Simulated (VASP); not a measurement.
# TaN with and without spin-orbit coupling, part 2 of 3

What does spin-orbit coupling change in TaN, and what does it cost? All runs use PBE. Left out of this account: 1 further run (fields: a reference on another mesh). The start is a computed cell from the Materials Project.

VASP 6.6.1, plane waves and PAW; the level of theory is named at each step.

So far. Step 2 (Band structure (PBE)): There is no gap at this level. Step 3 (Bands along the symmetry lines (PBE + SOC)): There is no gap at this level. Without the coupling there was no gap either. The run took 4 times the core time, with 28 spinor bands against 20.

## Step 4: Total and projected DOS (PBE)

This step: PBE; plane waves and PAW (Ta_pv, N) (VASP 6.6.1).

Here the states are counted by energy and projected on the atoms.

Contents of INCAR:

```
SYSTEM = TaN
PREC = Accurate
ENCUT = 520
EDIFF = 1E-06
NELM = 100
ISMEAR = -5
SIGMA = 0.05
LREAL = .FALSE.
ALGO = Normal
GGA = PE
NBANDS = 20
LASPH = .TRUE.
LORBIT = 11
LWAVE = .FALSE.
LCHARG = .FALSE.
KPAR = 2
NEDOS = 2001
```

Contents of POSCAR:

```
TaN
1.0
    0.0000000000      2.2113230000      2.2113230000
    2.2113230000      0.0000000000      2.2113230000
    2.2113230000      2.2113230000      0.0000000000
Ta N
1 1
Direct
    0.5000000000      0.5000000000      0.5000000000
    0.0000000000      0.0000000000      0.0000000000
```

Contents of KPOINTS:

```
Automatic mesh
0
Gamma
13 13 13
0 0 0
```

The projector-augmented-wave data sets are Ta_pv and N (PBE family, release 64).

Run with:

```sh
$ mpirun -np 2 vasp_std
```

Log:

```text
[... set-up lines as in an earlier step ...]
 entering main loop
       N       E                     dE             d eps       ncg     rms          rms(c)
DAV:   1     0.995872580753E+02    0.99587E+02   -0.80634E+03  3368   0.849E+02
DAV:   2    -0.216309858005E+02   -0.12122E+03   -0.11409E+03  3792   0.260E+02
DAV:   3    -0.248484201125E+02   -0.32174E+01   -0.31749E+01  3992   0.381E+01
DAV:   4    -0.248577326308E+02   -0.93125E-02   -0.93252E-02  3660   0.219E+00
DAV:   5    -0.248577518242E+02   -0.19193E-04   -0.19198E-04  3856   0.993E-02    0.233E+01
DAV:   6    -0.219382907860E+02    0.29195E+01   -0.29482E+00  3884   0.197E+01    0.953E+00
DAV:   7    -0.218689805919E+02    0.69310E-01   -0.47058E-01  3544   0.508E+00    0.677E+00
DAV:   8    -0.218397032609E+02    0.29277E-01   -0.10393E-01  3672   0.256E+00    0.179E+00
DAV:   9    -0.218331629540E+02    0.65403E-02   -0.10752E-02  3696   0.824E-01    0.289E-01
DAV:  10    -0.218331085876E+02    0.54366E-04   -0.57950E-04  3680   0.245E-01    0.120E-01
DAV:  11    -0.218330796698E+02    0.28918E-04   -0.28766E-05  3712   0.513E-02    0.142E-02
DAV:  12    -0.218330794982E+02    0.17162E-06   -0.43488E-06  3764   0.160E-02
   1 F= -.21833079E+02 E0= -.21833079E+02  d E =0.000000E+00
 -----------------------------------------------------------------------------
|                                                                             |
|           W    W    AA    RRRRR   N    N  II  N    N   GGGG   !!!           |
|           W    W   A  A   R    R  NN   N  II  NN   N  G    G  !!!           |
|           W    W  A    A  R    R  N N  N  II  N N  N  G       !!!           |
|           W WW W  AAAAAA  RRRRR   N  N N  II  N  N N  G  GGG   !            |
|           WW  WW  A    A  R   R   N   NN  II  N   NN  G    G                |
|           W    W  A    A  R    R  N    N  II  N    N   GGGG   !!!           |
|                                                                             |
|     Tetrahedron method does not include variations of the Fermi             |
|     occupations, so forces and stress will be inaccurate. We suggest        |
|     using a different smearing scheme ISMEAR = 1 or 2 for metals in         |
|     relaxations.                                                            |
|                                                                             |
 -----------------------------------------------------------------------------
```

Wall time 5.6 s (2 MPI ranks of Intel Xeon 6975P-C (Granite Rapids), shared host); peak memory 0.3 GiB.

Parts of OUTCAR (step 4):

```text
The static configuration has the point symmetry O_h .

 Found     84 irreducible k-points:

   NELECT =      16.0000    total number of electrons

 E-fermi :   9.3440

 k-point     1 :       0.0000    0.0000    0.0000
  band No.  band energies     occupation
    ...
      6       5.5770      2.00000
      7       5.5770      2.00000
      8       7.2942      2.00000
      9       7.2942      2.00000
     10       7.2942      2.00000
     11       9.4133      0.00000
     12       9.4133      0.00000
     13      10.7293      0.00000
     14      18.7535      0.00000
     15      21.6744      0.00000
    ...

 k-point     2 :       0.0769    0.0000    0.0000
  band No.  band energies     occupation
    ...
      6       5.1021      2.00000
      7       5.1021      2.00000
      8       7.5167      2.00000
      9       7.5167      2.00000
     10       7.5890      2.00000
     11       9.9747      0.00000
     12       9.9747      0.00000
     13      11.1660      0.00000
     14      19.1855      0.00000
     15      21.6741      0.00000
    ...

  Total       -0.0763412     -0.0763412     -0.0763412      0.0000000      0.0000000      0.0000000
  in kB       -5.6556600     -5.6556600     -5.6556600      0.0000000      0.0000000      0.0000000
  external PRESSURE =      -5.6556600 kB  Pullay stress =       0.0000000 kB

 POSITION                                       TOTAL-FORCE (eV/Angst)
 -----------------------------------------------------------------------------------
      2.21132      2.21132      2.21132         0.000000      0.000000      0.000000
      0.00000      0.00000      0.00000        -0.000000     -0.000000     -0.000000
 -----------------------------------------------------------------------------------
    total drift:                                0.000000     -0.000000     -0.000000

  FREE ENERGIE OF THE ION-ELECTRON SYSTEM (eV)
  ---------------------------------------------------
  free  energy   TOTEN  =       -21.8330794982 eV

  energy  without entropy=      -21.8330794982  energy(sigma->0) =      -21.83307950

 total charge
# of ion       s       p       d       tot
------------------------------------------
    1        0.269   6.212   2.426   8.907
    2        1.228   2.528   0.000   3.756
--------------------------------------------------
tot          1.498   8.739   2.426  12.663

[... 8 parts as in an earlier step ...]

[... 5 further parts left out ...]
```

With tetrahedra the forces and stress of a metal are not exact derivatives of the energy.

Numbers from this step:

```yaml
scf_cycles: 12
bands: 20
free_energy_toten: -21.83 eV
fermi_energy: 9.344 eV
pressure: -0.5656 GPa
dos_at_the_fermi_level: 0.7401 states/eV/cell
```

The density of states has structure finer than the step of the table below, so its rows give means over 1 eV, whole bins alone (the curve runs from -12.0 to 7.90 eV). Peaks (eV: height): total -6.7: 4.43, 1.9: 2.43, 4.7: 1.69; Ta d -6.7: 0.826, 1.9: 1.72, 3.4: 1.47, 4.7: 0.86; N p -6.7: 1.65, 7.3: 0.274; Ta s -8.9: 0.104, 3.4: 0.0577, 4.6: 0.0665; N s 4.6: 0.160.

States under -12.0 eV and over 7.9 eV are left out. The density of states by energy, zero at the Fermi level; means over each step; values in states/eV/cell:

```tsv
energy (eV)	total	Ta d	N p	Ta s	N s	Ta p
-11	0	0	0	0	0	0
-10	0.123	0.0195	0.0332	0.0180	9.3e-4	0.00129
-9	0.686	0.111	0.204	0.0806	0.00739	0.0146
-8	0.804	0.127	0.268	0.0672	0.00919	0.0326
-7	2.49	0.574	0.948	0.0164	0.00816	0.135
-6	1.40	0.331	0.535	0.00577	0.00427	0.0611
-5	0.471	0.0803	0.215	0.00152	0.00118	0.0196
-4	0.155	0.0471	0.0499	5.7e-4	2.7e-4	0.00415
-3	0.292	0.134	0.0548	0.00184	9.3e-4	0.00297
-2	0.500	0.269	0.0696	0.00379	0.00237	0.00182
-1	0.705	0.395	0.0947	0.00662	0.00497	0.00202
0	0.788	0.478	0.0919	0.00686	0.00652	0.00336
1	1.21	0.823	0.119	0.0110	0.0102	0.00435
2	1.99	1.43	0.192	0.0273	0.0278	0.00550
3	1.60	1.16	0.121	0.0422	0.0490	0.0104
4	1.08	0.587	0.107	0.0494	0.101	0.0331
5	1.12	0.551	0.137	0.0419	0.0893	0.0577
6	0.675	0.336	0.141	0.0154	0.0185	0.0354
7	0.712	0.323	0.183	0.0482	0.00529	0.0252
```

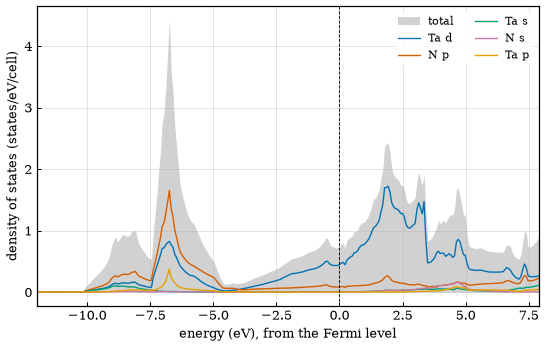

Density of states, plotted against energy.

Of the states within 0.3 eV of the Fermi level, the largest shares in the PAW spheres are Ta d 61 % and N p 12 %. The rest lies in smaller channels or between the spheres.

## Step 5: Total and projected DOS (PBE + SOC)

This step: PBE, spin-orbit coupling; plane waves and PAW (Ta_pv, N) (VASP 6.6.1).

Here the states are counted by energy and projected on the atoms.

INCAR, as its differences from that of step 4:

```diff
@@ -10,4 +10,9 @@
 GGA = PE
-NBANDS = 20
+LNONCOLLINEAR = .TRUE.
+MAGMOM = 0 0 0 0 0 0
+NBANDS = 28
+GGA_COMPAT = .FALSE.
 LASPH = .TRUE.
+LSORBIT = .TRUE.
+LMAXMIX = 4
 LORBIT = 11
```

POSCAR is that of step 4.

KPOINTS is that of step 4.

Run with:

```sh
$ mpirun -np 2 vasp_ncl
```

Log:

```text
[... set-up lines as in an earlier step ...]
 entering main loop
       N       E                     dE             d eps       ncg     rms          rms(c)
DAV:   1     0.130344914194E+03    0.13034E+03   -0.83529E+03  4704   0.121E+03
DAV:   2    -0.186761119222E+02   -0.14902E+03   -0.14117E+03  5472   0.369E+02
DAV:   3    -0.254835422972E+02   -0.68074E+01   -0.66597E+01  5616   0.746E+01
DAV:   4    -0.255480731434E+02   -0.64531E-01   -0.63425E-01  5204   0.744E+00
DAV:   5    -0.255485296029E+02   -0.45646E-03   -0.45070E-03  5272   0.587E-01    0.238E+01
DAV:   6    -0.226208592806E+02    0.29277E+01   -0.63227E+00  5132   0.286E+01    0.955E+00
DAV:   7    -0.225413866758E+02    0.79473E-01   -0.47555E-01  5000   0.718E+00    0.699E+00
DAV:   8    -0.225138389779E+02    0.27548E-01   -0.17440E-01  5020   0.379E+00    0.195E+00
DAV:   9    -0.225056886935E+02    0.81503E-02   -0.17757E-02  5116   0.118E+00    0.318E-01
DAV:  10    -0.225056454382E+02    0.43255E-04   -0.10633E-03  5456   0.314E-01    0.303E-01
DAV:  11    -0.225055990488E+02    0.46389E-04   -0.14239E-04  5408   0.143E-01    0.379E-02
DAV:  12    -0.225055964524E+02    0.25964E-05   -0.79297E-06  5376   0.338E-02    0.902E-03
DAV:  13    -0.225055962578E+02    0.19454E-06   -0.33475E-07  3112   0.657E-03
   1 F= -.22505596E+02 E0= -.22505596E+02  d E =0.000000E+00  mag=     0.0000     0.0000     0.0000
 [... a notice as in an earlier step ...]
```

Run time: 18 s. Hardware: 2 MPI ranks; peak memory 0.47 GiB; 36 s of CPU time.

From OUTCAR (step 5):

```text
   NELECT =      16.0000    total number of electrons

 E-fermi :   9.3111

 k-point     1 :       0.0000    0.0000    0.0000
  band No.  band energies     occupation
    ...
     16       7.1326      1.00000
     17       7.1326      1.00000
     18       7.1326      1.00000
     19       7.5059      1.00000
     20       7.5059      1.00000
     21       9.4410      0.00000
     22       9.4410      0.00000
     23       9.4411      0.00000
     24       9.4411      0.00000
     25      10.7302      0.00000
    ...

  Total        0.0178156      0.0178156      0.0178156      0.0000000      0.0000000      0.0000000
  in kB        1.3198462      1.3198462      1.3198462      0.0000000      0.0000000      0.0000000
  external PRESSURE =       1.3198462 kB  Pullay stress =       0.0000000 kB

 POSITION                                       TOTAL-FORCE (eV/Angst)
 -----------------------------------------------------------------------------------
      2.21132      2.21132      2.21132        -0.000000     -0.000000     -0.000000
      0.00000      0.00000      0.00000         0.000000      0.000000      0.000000
 -----------------------------------------------------------------------------------
    total drift:                               -0.000000     -0.000000     -0.000000

  FREE ENERGIE OF THE ION-ELECTRON SYSTEM (eV)
  ---------------------------------------------------
  free  energy   TOTEN  =       -22.5055962578 eV

  energy  without entropy=      -22.5055962578  energy(sigma->0) =      -22.50559626

 Spin-Orbit-Coupling matrix elements
 Ion:    1  E_soc:     -1.3325651
 Ion:    2  E_soc:     -0.0004581

 magnetization (x)
# of ion       s       p       d       tot
------------------------------------------
    1        0.000   0.000   0.000   0.000
    2        0.000   0.000   0.000   0.000
--------------------------------------------------
tot          0.000   0.000   0.000   0.000

 magnetization (y)
# of ion       s       p       d       tot
------------------------------------------
    1        0.000   0.000   0.000   0.000
    2       -0.000   0.000   0.000   0.000
--------------------------------------------------
tot          0.000   0.000   0.000   0.000

 magnetization (z)
# of ion       s       p       d       tot
------------------------------------------
    1       -0.000   0.000   0.000  -0.000
    2        0.000  -0.000   0.000  -0.000
--------------------------------------------------
tot         -0.000  -0.000   0.000  -0.000

[... 8 parts as in an earlier step ...]

[... 9 further parts left out ...]
```

This step gave:

- SCF cycles: 13
- bands: 28
- free energy (TOTEN): -22.51 eV
- Fermi energy: 9.311 eV
- pressure: 0.1320 GPa
- DOS at the Fermi level: 0.7513 states/eV/cell

On-site spin-orbit energy by atom:

```tsv
atom	on-site spin-orbit energy (eV)
Ta1	-1.33
N2	0.00
```

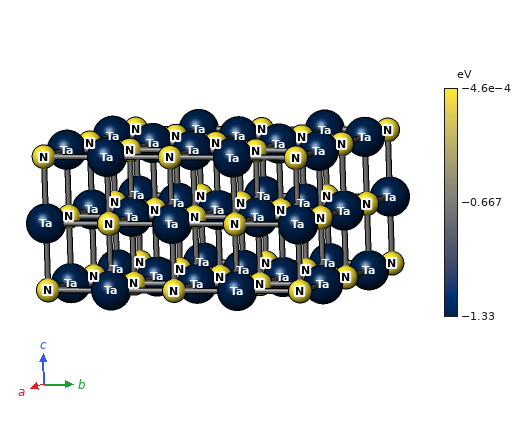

Atoms coloured by on-site spin-orbit energy. 2×2×1 conventional cells are drawn. Some periodic images of atoms are drawn too.

The density of states has structure finer than the step of the table below, so its rows give means over 1 eV, whole bins alone (the curve runs from -12.0 to 7.91 eV). Peaks (eV: height): total -6.8: 3.96, 2.0: 2.47, 3.0: 2.07, 4.7: 1.66; Ta d 2.0: 1.77, 3.0: 1.57, 3.6: 1.05, 4.8: 0.880; N p -6.8: 1.50, 7.4: 0.278; Ta s -8.9: 0.102, 4.8: 0.0597; N s 4.7: 0.164.

States under -12.0 eV and over 7.9 eV are left out. Density of states against energy, zero at the Fermi level; means over each step; values in states/eV/cell:

```tsv
energy (eV)	total	Ta d	N p	Ta s	N s	Ta p
-11	0	0	0	0	0	0
-10	0.112	0.0178	0.0300	0.0164	8.6e-4	0.00113
-9	0.667	0.109	0.198	0.0789	0.00713	0.0144
-8	0.828	0.131	0.274	0.0687	0.00931	0.0346
-7	2.24	0.529	0.853	0.0173	0.00820	0.115
-6	1.60	0.374	0.609	0.00641	0.00479	0.0797
-5	0.507	0.0910	0.226	0.00170	0.00129	0.0213
-4	0.153	0.0434	0.0525	5.5e-4	2.9e-4	0.00438
-3	0.292	0.133	0.0568	0.00188	9.8e-4	0.00323
-2	0.504	0.270	0.0719	0.00392	0.00250	0.00200
-1	0.703	0.394	0.0953	0.00661	0.00499	0.00214
0	0.790	0.483	0.0907	0.00700	0.00660	0.00331
1	1.22	0.834	0.122	0.0111	0.0103	0.00434
2	1.97	1.42	0.190	0.0270	0.0285	0.00599
3	1.44	1.03	0.115	0.0389	0.0488	0.00988
4	1.16	0.658	0.111	0.0519	0.0924	0.0321
5	1.16	0.574	0.138	0.0426	0.0958	0.0597
6	0.683	0.340	0.141	0.0156	0.0192	0.0357
7	0.700	0.320	0.178	0.0456	0.00543	0.0252
```

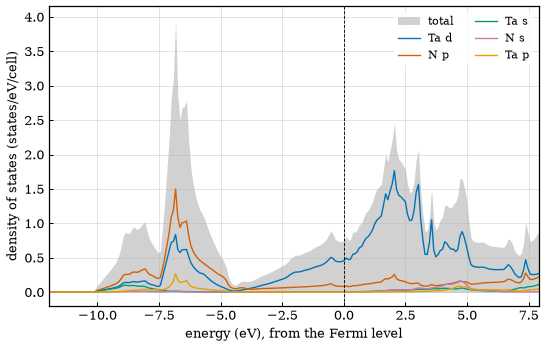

Density of states against energy.

The DOS at the Fermi level goes from 0.740 to 0.751 states/eV/cell, a number that is sensitive to the mesh. The run took 3.3 times the core time, with 28 spinor bands against 20. Of the states within 0.3 eV of the Fermi level, the largest shares in the PAW spheres are Ta d 61 % and N p 11 %. The rest lies in smaller channels or between the spheres.

## Step 6: Relaxing cell and atoms (PBE)

This step: PBE; plane waves and PAW (Ta_pv, N) (VASP 6.6.1).

Last, the cell itself: ISIF = 3 frees volume, shape and positions, first without the coupling.

Contents of INCAR:

```
SYSTEM = TaN
PREC = Accurate
ENCUT = 520
EDIFF = 1E-06
NELM = 100
ISMEAR = -1
SIGMA = 0.05
LREAL = .FALSE.
ALGO = Normal
GGA = PE
NBANDS = 14
LASPH = .TRUE.
LORBIT = 11
LWAVE = .FALSE.
LCHARG = .FALSE.
KPAR = 2
IBRION = 2
NSW = 60
ISIF = 3
EDIFFG = -0.01
```

POSCAR is that of step 5.

KPOINTS is that of step 5.

Run with:

```sh
$ mpirun -np 2 vasp_std
```

Log:

```text
[... set-up lines as in an earlier step ...]
 entering main loop
       N       E                     dE             d eps       ncg     rms          rms(c)
DAV:   1     0.903385935555E+02    0.90339E+02   -0.88879E+03  2352   0.120E+03
DAV:   2    -0.216998141149E+02   -0.11204E+03   -0.10604E+03  2898   0.316E+02
DAV:   3    -0.248403680331E+02   -0.31406E+01   -0.31067E+01  2712   0.491E+01
DAV:   4    -0.248568539723E+02   -0.16486E-01   -0.16482E-01  2706   0.377E+00
DAV:   5    -0.248569550263E+02   -0.10105E-03   -0.10105E-03  2712   0.277E-01    0.233E+01
DAV:   6    -0.219589406254E+02    0.28980E+01   -0.66315E+00  2612   0.281E+01    0.961E+00
DAV:   7    -0.218708895684E+02    0.88051E-01   -0.40076E-01  2736   0.608E+00    0.674E+00
DAV:   8    -0.218413980415E+02    0.29492E-01   -0.14098E-01  2736   0.350E+00    0.155E+00
DAV:   9    -0.218362256016E+02    0.51724E-02   -0.14981E-02  2664   0.107E+00    0.341E-01
DAV:  10    -0.218361617902E+02    0.63811E-04   -0.51985E-04  3096   0.286E-01    0.104E-01
DAV:  11    -0.218361334239E+02    0.28366E-04   -0.50667E-05  2676   0.689E-02    0.180E-02
DAV:  12    -0.218361337941E+02   -0.37017E-06   -0.33180E-06  2976   0.186E-02
   1 F= -.21836134E+02 E0= -.21833820E+02  d E =-.218361E+02
 curvature:   0.00 expect dE= 0.000E+00 dE for cont linesearch  0.000E+00
 trial: gam= 0.00000 g(F)=  0.479E-60 g(S)=  0.391E-03 ort = 0.000E+00 (trialstep = 0.100E+01)
 search vector abs. value=  0.391E-03
 bond charge predicted
       N       E                     dE             d eps       ncg     rms          rms(c)
DAV:   1    -0.218378206061E+02   -0.16872E-02   -0.62511E-02  2424   0.289E+00    0.488E-01
DAV:   2    -0.218362871729E+02    0.15334E-02   -0.18258E-03  2736   0.436E-01    0.199E-01
DAV:   3    -0.218358845667E+02    0.40261E-03   -0.10976E-03  2712   0.343E-01    0.369E-02
DAV:   4    -0.218358884011E+02   -0.38344E-05   -0.92356E-06  2892   0.333E-02    0.216E-02
DAV:   5    -0.218358925626E+02   -0.41615E-05   -0.28031E-06  3230   0.165E-02    0.342E-03
DAV:   6    -0.218358928936E+02   -0.33098E-06   -0.97760E-08  1350   0.344E-03
   2 F= -.21835893E+02 E0= -.21833600E+02  d E =0.240900E-03
 trial-energy change:    0.000241  1 .order    0.000245   -0.000391    0.000881
 step:   0.3074(harm=  0.3074)  dis= 0.00000  next Energy=   -21.836194 (dE=-0.601E-04)
 bond charge predicted
       N       E                     dE             d eps       ncg     rms          rms(c)
DAV:   1    -0.218371265474E+02   -0.12340E-02   -0.30088E-02  2460   0.201E+00    0.337E-01
DAV:   2    -0.218363898297E+02    0.73672E-03   -0.87397E-04  2748   0.301E-01    0.138E-01
DAV:   3    -0.218361951646E+02    0.19467E-03   -0.52776E-04  2706   0.237E-01    0.252E-02
DAV:   4    -0.218361952841E+02   -0.11944E-06   -0.44014E-06  2862   0.229E-02
   3 F= -.21836195E+02 E0= -.21833888E+02  d E =-.614900E-04
 curvature:  -0.15 expect dE=-0.154E-05 dE for cont linesearch -0.154E-05
 trial: gam= 0.00000 g(F)=  0.120E-60 g(S)=  0.100E-04 ort =-0.625E-04 (trialstep = 0.861E+00)
 search vector abs. value=  0.100E-04
 reached required accuracy - stopping structural energy minimisation
```

It took 8.2 s on 2 MPI ranks; peak memory 0.3 GiB; 15 s of CPU time.

[end of part 2 of 3]

[Lines on the potential files, build, host, timing and source positions are cut from VASP's logs without a mark.]

[Logs are printed without paths, hosts, clocks, repeated set-up lines and the standing remarks that a program may print on its own settings, such as how far it seeks lower states.]

[Hosts, paths, dates, database ids (printed as entryN), source tags and the programs' standing remarks are cut or masked in the printed files.]

[A measured line is paired with the nearest computed mode of its activity, which favours agreement.]

[In band tables of VASP the shares of atoms and orbitals are scaled to a sum of 1 inside the atoms' spheres.]
